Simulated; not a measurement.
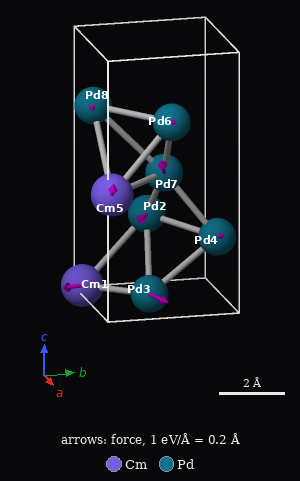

Starting geometry of crystalline CmPd₃ (built on the AuCu3 type) (coarse preliminary run) with the computed forces as purple arrows. Style: ball-and-stick. Shown: the cell of the calculation, slightly off an axis.

Case: atoms moved at random (sigma 0.15 Å), then relaxed at fixed volume.

Computed with DFT PBE, scalar-relativistic, plane waves, PAW.

The input:
```yaml
crystal:
  lattice:
    - [4.1666304194, 0.0, 0.0]
    - [0.0, 4.1666304194, 0.0]
    - [0.0, 0.0, 8.3332608388]
  atoms:
    - { symbol: Cm, position: [0.0389738447, 0.0505382294, 0.0095649803], spin: 7.32 }
    - { symbol: Pd, position: [0.0383175068, 0.5415100237, 0.2677038515] }
    - { symbol: Pd, position: [0.4473087887, 0.4586871521, 0.0178977939] }
    - { symbol: Pd, position: [0.5145380237, -0.0419940335, 0.2286742205] }
    - { symbol: Cm, position: [-0.0623681527, 0.047383647, 0.477604387], spin: 7.32 }
    - { symbol: Pd, position: [-0.0174749266, 0.4907759314, 0.7468796559] }
    - { symbol: Pd, position: [0.4448354558, 0.5708194681, 0.4789302748] }
    - { symbol: Pd, position: [0.4669467038, 0.0233751404, 0.7577202376] }
basis:
  ecutwfc: 420
  ecutrho_ratio: 4
kpoints:
  mp_grid: { grid: [6, 6, 3] }
hamiltonian:
  xc: pbe
scf:
  occupations: { method: gaussian, width: 0.05 }
  lower_state_search: "off"
output:
  forces: true
  stress: true
  eigenvalues: true
  populations: true
magnetization:
  spin_polarized: true
relax:
  f_tol: 0.02
  max_steps: 80
  cell: { stress_tol: 0.2, fix: [volume] }
checkpoint:
  read: start.run
  write: ck
  compress: false
  write_wavefunctions: false
  write_every: 100000
```

Command:
```bash
dft run input.yaml --threads 2 --pin off --max-ram 2662MiB --backend cpu --events-out ev --progress --plain --runs-dir out
```

Is this structure relaxed? If not, where do the atoms go?

It isn't relaxed: the largest force vector, on Cm1, is 4.07 eV/Å. The atoms end up moving mostly along the starting forces (cosine between the two patterns 0.86). Over 3 accepted moves (4 points after the start) the energy falls by 2.121 eV per cell of the calculation. The largest force component goes from 3.1 to 0.0046 eV/Å. The pressure goes from 9.19 to 0.22 GPa. At 1 point the geometry stayed and the basis and grid were re-selected for the new cell (energy shift of less than 0.05 meV per cell of the calculation at most each time). The atom that moves furthest relative to the cell is Pd3 (0.33 Å along [2 3 −1]). Largest moves by element: Pd 0.33 Å, Cm 0.29 Å. The drawn cell changes at constant volume: a 4.167 → 4.165 Å (0.0 %), b 4.167 → 4.170 Å (+0.1 %), c 8.333 → 8.331 Å (0.0 %). Among the contacts that change: Cm1–Pd3 2.407 → 2.947 Å, Cm1–Pd3 (another image) 3.488 → 2.949 Å, Pd2–Pd7 2.446 → 2.944 Å, Pd4–Pd7 3.310 → 2.948 Å. The space group (tolerance 0.01 Å) goes from P1 (No. 1) to Pm-3m (No. 221). The run may lie on a higher electronic state than the lowest, so the end point isn't shown to be the ground-state structure.

Cost: a run of the PBE fixed-volume relaxation behind this (8 atoms in its input) took 4.3 min on 2 threads (processor not recorded). The program was a development build.
